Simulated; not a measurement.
## Geometry relaxation of C$_{3}$H$_{6}$F$_{2}$

The run: geometry relaxation of C$_{3}$H$_{6}$F$_{2}$. Method and program: B3LYP/6-31G*, RKS.

The atoms were displaced at random from an optimised geometry. Figures and captions count atoms from 1; the log counts them from 0 in places.

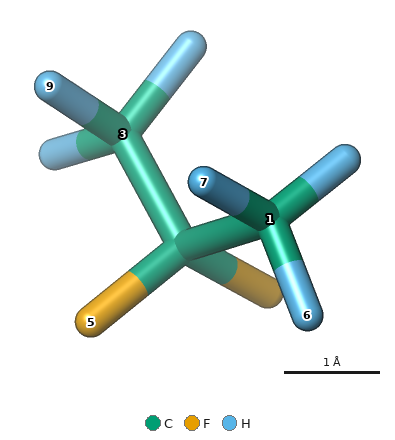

The starting structure (stick view, seen at a tilt; atoms are numbered from 1 in the order of the input).

### Results in brief

| quantity | value |
| --- | --- |
| outcome | converged |
| total energy | −317.626349 hartree |
| basis functions | 87 |
| largest force | 0.010 eV/Å |
| SCF solution under orbital rotations | stable |
| dipole moment | 2.06 D |
| hardware | 1 thread of Arm Neoverse V2, 24 GiB of memory available, shared host |
| wall time | 20 s |
| peak memory | 0.17 GiB |

### Input file
```yaml
crystal:
  periodic: [false, false, false]
  atoms:
    - {symbol: C, position_ang: [-1.224468, 0.421635, 0.391033]}
    - {symbol: C, position_ang: [0.184903, 0.387214, -0.447562]}
    - {symbol: C, position_ang: [0.965751, -0.744924, -0.102376]}
    - {symbol: F, position_ang: [-0.219058, 0.374109, -1.725902]}
    - {symbol: F, position_ang: [0.888242, 1.416167, -0.045703]}
    - {symbol: H, position_ang: [-1.728995, 1.399048, 0.120609]}
    - {symbol: H, position_ang: [-0.938124, 0.447176, 1.470594]}
    - {symbol: H, position_ang: [-1.779105, -0.406809, 0.041926]}
    - {symbol: H, position_ang: [1.303895, -0.804068, 1.053449]}
    - {symbol: H, position_ang: [1.984761, -0.719256, -0.601321]}
    - {symbol: H, position_ang: [0.460873, -1.825634, -0.287003]}
basis:
  gaussian:
    orbitals: "6-31G*"
hamiltonian:
  xc: {name: B3LYP}
relax:
  f_tol: 0.1
```

Launch command:
```bash
dft run molecule.yaml --threads 1 --pin off --max-ram 3480MiB --events-out events.jsonl --progress --plain --runs-dir runs
```

### Log
```
The last accepted step is kept in runs//last_step.txt (removed where the run ends without a failure and the disk answers)
Functional definition: B3LYP
  name "B3LYP"
  parameter a0 = 0.2
  parameter ax = 0.72
  parameter ac = 0.81
  exchange = (1 - a0 - ax)*slater_x + ax*b88_x + a0*exact_x
  correlation = (1 - ac)*vwn_rpa_c + ac*lyp_c
967 factors; integrals over basis functions are off by at most 5.4e-4 eV
mean field evaluation 1: about -8636.1841 eV, gradient 5.2e1 eV
mean field evaluation 2: about -8634.4220 eV, gradient 5.7e1 eV
mean field evaluation 4: about -8641.8051 eV, gradient 1.2e0 eV
mean field evaluation 8: about -8641.8276 eV, gradient 2.8e-2 eV
mean field -8641.82764421 eV, -317.5813082836 hartree, gradient 4.3e-6 eV, S^2 0.000000; 0 other end points of the search recorded, 0 dependent functions left out
the calculation of the forces begins
reference -8641.82780804 eV, -317.5813143041 hartree; 21, 21 occupied and 66, 66 virtual orbitals, 967 factors
relax step   1: F+E_penalty+E_count = -8641.82764421 eV  Δ(F+E_penalty+E_count) = +0.000e0 eV  max|allowed force component| = 6.159e0 eV/Å  Δτ_max = 0.0000 Å  (24 SCF iters, accepted)
these checks for a lower state are left out or cut short: starts, cluster_reference, orbital_swaps, neighbouring_geometries, increment
967 factors; integrals over basis functions are off by at most 4.3e-4 eV
mean field evaluation 16: about -8642.5249 eV, gradient 9.4e0 eV
mean field -8642.86830601 eV, -317.6195518993 hartree, gradient 1.2e-5 eV, S^2 0.000000; 0 other end points of the search recorded, 0 dependent functions left out
the calculation of the forces begins
reference -8642.86846530 eV, -317.6195577531 hartree; 21, 21 occupied and 66, 66 virtual orbitals, 967 factors
relax step   2: F+E_penalty+E_count = -8642.86830601 eV  Δ(F+E_penalty+E_count) = -1.041e0 eV  max|allowed force component| = 2.273e0 eV/Å  Δτ_max = 0.1021 Å  (27 SCF iters, accepted)
these checks for a lower state are left out or cut short: starts, cluster_reference, orbital_swaps, neighbouring_geometries, increment
967 factors; integrals over basis functions are off by at most 4.2e-4 eV
mean field -8643.04906093 eV, -317.6261945202 hartree, gradient 8.7e-6 eV, S^2 0.000000; 0 other end points of the search recorded, 0 dependent functions left out
the calculation of the forces begins
reference -8643.04921882 eV, -317.6262003225 hartree; 21, 21 occupied and 66, 66 virtual orbitals, 967 factors
relax step   3: F+E_penalty+E_count = -8643.04906093 eV  Δ(F+E_penalty+E_count) = -1.808e-1 eV  max|allowed force component| = 1.813e-1 eV/Å  Δτ_max = 0.0660 Å  (27 SCF iters, accepted)
these checks for a lower state are left out or cut short: starts, cluster_reference, orbital_swaps, neighbouring_geometries, increment
967 factors; integrals over basis functions are off by at most 4.2e-4 eV
mean field evaluation 32: about -8643.0508 eV, gradient 8.5e-2 eV
mean field -8643.05083235 eV, -317.6262596185 hartree, gradient 7.6e-5 eV, S^2 0.000000; 0 other end points of the search recorded, 0 dependent functions left out
the calculation of the forces begins
reference -8643.05099016 eV, -317.6262654180 hartree; 21, 21 occupied and 66, 66 virtual orbitals, 967 factors
relax step   4: F+E_penalty+E_count = -8643.05083235 eV  Δ(F+E_penalty+E_count) = -1.771e-3 eV  max|allowed force component| = 1.689e-1 eV/Å  Δτ_max = 0.0291 Å  (24 SCF iters, accepted)
these checks for a lower state are left out or cut short: starts, cluster_reference, orbital_swaps, neighbouring_geometries, increment
967 factors; integrals over basis functions are off by at most 4.1e-4 eV
mean field -8643.05311250 eV, -317.6263434125 hartree, gradient 1.6e-5 eV, S^2 0.000000; 0 other end points of the search recorded, 0 dependent functions left out
the calculation of the forces begins
reference -8643.05327018 eV, -317.6263492072 hartree; 21, 21 occupied and 66, 66 virtual orbitals, 967 factors
relax step   5: F+E_penalty+E_count = -8643.05311250 eV  Δ(F+E_penalty+E_count) = -2.280e-3 eV  max|allowed force component| = 9.300e-3 eV/Å  Δτ_max = 0.0121 Å  (21 SCF iters, accepted)
```

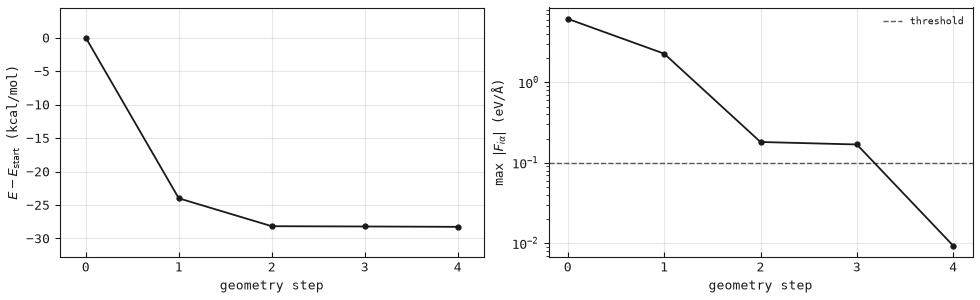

Progress of the relaxation, step by step (the first geometry is step 0 here and step 1 in the log).

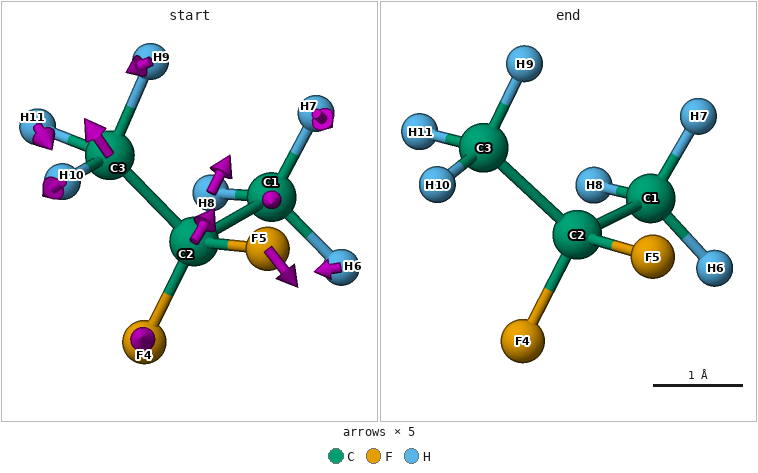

Before (left) and after (right) the relaxation, at one scale (ball-and-stick view, seen at a tilt). The pink arrows give the displacements, magnified 5 times. The largest move after the best rigid fit is that of F5, 0.11 Å. Largest moves by element: F 0.11 Å, C 0.11 Å, H 0.10 Å. Distances before and after: C1–C2 1.640 → 1.516 Å, C3–H11 1.207 → 1.094 Å, C2–C3 1.418 → 1.516 Å, C2–F5 1.310 → 1.381 Å. Among the angles that change: F4–C2–F5 117.5° → 106.1°, H9–C3–H10 99.8° → 109.0°, H7–C1–H8 118.2° → 109.0°. Over 4 geometry steps the energy falls by 28.3 kcal/mol. The largest force component goes from 6.2 to 0.0093 eV/Å. (Atoms are counted from 1 in the order of the input.)

```
967 factors; integrals over basis functions are off by at most 4.1e-4 eV
mean field -8643.05311250 eV, -317.6263434125 hartree, gradient 1.6e-5 eV, S^2 0.000000; 1 other end points of the search recorded, 0 dependent functions left out
the calculation of the forces begins
reference -8643.05327018 eV, -317.6263492072 hartree; 21, 21 occupied and 66, 66 virtual orbitals, 967 factors
Total energy: -8643.05327018 eV, -317.6263492072 hartree
Atom 0 at    -1.181729     0.445213     0.379896 Å, force    -0.001322    -0.001563     0.001674 eV/Å
Atom 1 at     0.139198     0.371453    -0.359651 Å, force     0.001814    -0.002025     0.000595 eV/Å
Atom 2 at     1.016510    -0.827677    -0.059934 Å, force    -0.001375    -0.000509     0.000623 eV/Å
Atom 3 at    -0.118147     0.395840    -1.715770 Å, force    -0.002905    -0.000595    -0.009300 eV/Å
Atom 4 at     0.858091     1.517546    -0.084719 Å, force     0.004480     0.006570     0.004311 eV/Å
Atom 5 at    -1.710099     1.353956     0.078515 Å, force     0.000147    -0.003069     0.000806 eV/Å
Atom 6 at    -1.012746     0.473933     1.460090 Å, force     0.001173     0.000638    -0.001617 eV/Å
Atom 7 at    -1.801769    -0.422935     0.138939 Å, force     0.002255     0.000112     0.000996 eV/Å
Atom 8 at     1.284495    -0.847892     1.000211 Å, force    -0.001117     0.000470    -0.000306 eV/Å
Atom 9 at     1.930575    -0.760187    -0.656413 Å, force    -0.002497    -0.000753     0.002502 eV/Å
Atom 10 at     0.494297    -1.754591    -0.313420 Å, force    -0.000654     0.000723    -0.000285 eV/Å
Dipole moment:    -0.119231    -0.302279     0.279199 e Å
```

### Trajectory as extended XYZ (Å, eV, eV/Å), 5 frames, from step=1 to step=5
```
11
Properties=species:S:1:pos:R:3:forces:R:3 step=1 energy=-8641.82764
C    -1.2245    0.4216    0.3910    2.5908   2.4039  -0.4378
C     0.1849    0.3872   -0.4476   -5.4240  -0.7186   2.9934
C     0.9658   -0.7449   -0.1024    3.2712  -6.1592   2.2093
F    -0.2191    0.3741   -1.7259    0.7082   0.7150  -1.6322
F     0.8882    1.4162   -0.0457    1.3810   3.2314  -0.5619
H    -1.7290    1.3990    0.1206    0.3799  -1.0756   0.2935
H    -0.9381    0.4472    1.4706   -0.6598  -0.3493  -0.6917
H    -1.7791   -0.4068    0.0419   -0.9506  -1.0166   0.1190
H     1.3039   -0.8041    1.0534   -1.1967   0.5329  -2.4293
H     1.9848   -0.7193   -0.6013   -1.1603  -0.1590   0.0536
H     0.4609   -1.8256   -0.2870    1.0603   2.5951   0.0841
11
Properties=species:S:1:pos:R:3:forces:R:3 step=2 energy=-8642.86831
C    -1.2128    0.4395    0.3985    1.2940   0.7589  -0.5108
C     0.1621    0.3725   -0.3880   -2.1299  -0.4709   1.1867
C     1.0129   -0.7927   -0.0837    1.1002  -2.2734   0.8091
F    -0.1427    0.3684   -1.7176    0.1030   0.4128  -0.5574
F     0.8936    1.4637   -0.0758    0.2833   1.2159  -0.2268
H    -1.7183    1.3779    0.1073    0.1311  -0.3245   0.0484
H    -1.0358    0.4723    1.4863   -0.0574  -0.1812  -0.3258
H    -1.8298   -0.4040    0.1110   -0.1740  -0.2465   0.0753
H     1.2746   -0.8072    1.0103   -0.2102   0.0387  -0.9139
H     1.9655   -0.7683   -0.6575   -0.5115   0.2071   0.2436
H     0.5294   -1.7775   -0.3232    0.1713   0.8632   0.1716
11
Properties=species:S:1:pos:R:3:forces:R:3 step=3 energy=-8643.04906
C    -1.1841    0.4402    0.3849    0.0375   0.1573  -0.1348
C     0.1360    0.3676   -0.3584   -0.0240  -0.1813   0.1125
C     1.0164   -0.8309   -0.0561    0.0958   0.1072  -0.1174
F    -0.1254    0.3892   -1.7138    0.0001  -0.0074   0.0183
F     0.8535    1.5148   -0.0878    0.0023   0.0009   0.0132
H    -1.6822    1.3630    0.0747   -0.1111  -0.0162   0.0707
H    -1.0220    0.4670    1.4666    0.0071  -0.0228  -0.0330
H    -1.8188   -0.4131    0.1286    0.0300   0.0050   0.0269
H     1.2946   -0.8450    1.0022   -0.0347  -0.0143  -0.0241
H     1.9255   -0.7441   -0.6600   -0.0001  -0.0726   0.0394
H     0.5054   -1.7640   -0.3132   -0.0027   0.0442   0.0282
11
Properties=species:S:1:pos:R:3:forces:R:3 step=4 energy=-8643.05083
C    -1.1860    0.4506    0.3782    0.0315  -0.1559   0.0884
C     0.1374    0.3643   -0.3543    0.0162   0.1689  -0.1159
C     1.0239   -0.8284   -0.0619   -0.1239  -0.0520   0.0935
F    -0.1228    0.3879   -1.7105    0.0166   0.0041  -0.0443
F     0.8553    1.5117   -0.0801    0.0330   0.0375  -0.0067
H    -1.7107    1.3625    0.0806    0.0409  -0.0005  -0.0273
H    -1.0193    0.4720    1.4589   -0.0156   0.0097   0.0103
H    -1.8079   -0.4147    0.1326   -0.0243   0.0012   0.0084
H     1.2935   -0.8457    0.9979    0.0171  -0.0190  -0.0020
H     1.9352   -0.7603   -0.6618   -0.0145   0.0278  -0.0080
H     0.5001   -1.7554   -0.3119    0.0230  -0.0218   0.0037
11
Properties=species:S:1:pos:R:3:forces:R:3 step=5 energy=-8643.05311
C    -1.1817    0.4452    0.3799   -0.0013  -0.0016   0.0017
C     0.1392    0.3715   -0.3597    0.0018  -0.0020   0.0006
C     1.0165   -0.8277   -0.0599   -0.0014  -0.0005   0.0006
F    -0.1181    0.3958   -1.7158   -0.0029  -0.0006  -0.0093
F     0.8581    1.5175   -0.0847    0.0045   0.0066   0.0043
H    -1.7101    1.3540    0.0785    0.0001  -0.0031   0.0008
H    -1.0127    0.4739    1.4601    0.0012   0.0006  -0.0016
H    -1.8018   -0.4229    0.1389    0.0023   0.0001   0.0010
H     1.2845   -0.8479    1.0002   -0.0011   0.0005  -0.0003
H     1.9306   -0.7602   -0.6564   -0.0025  -0.0008   0.0025
H     0.4943   -1.7546   -0.3134   -0.0007   0.0007  -0.0003
```

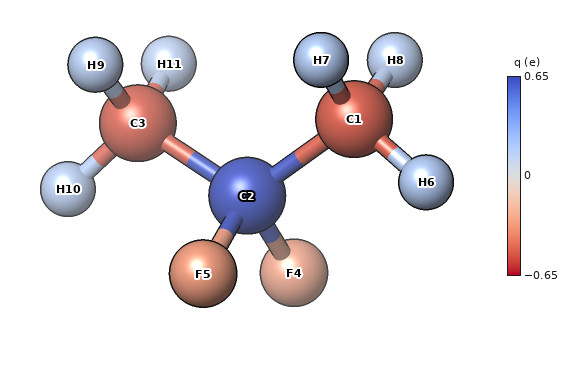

Mulliken charges, as the colour of each atom (ball-and-stick view, seen at a tilt; atoms are numbered from 1 in the order of the input; Mulliken charges depend strongly on the basis). By element: C −0.50 to +0.62, F −0.31 and H +0.16 to +0.17 e.
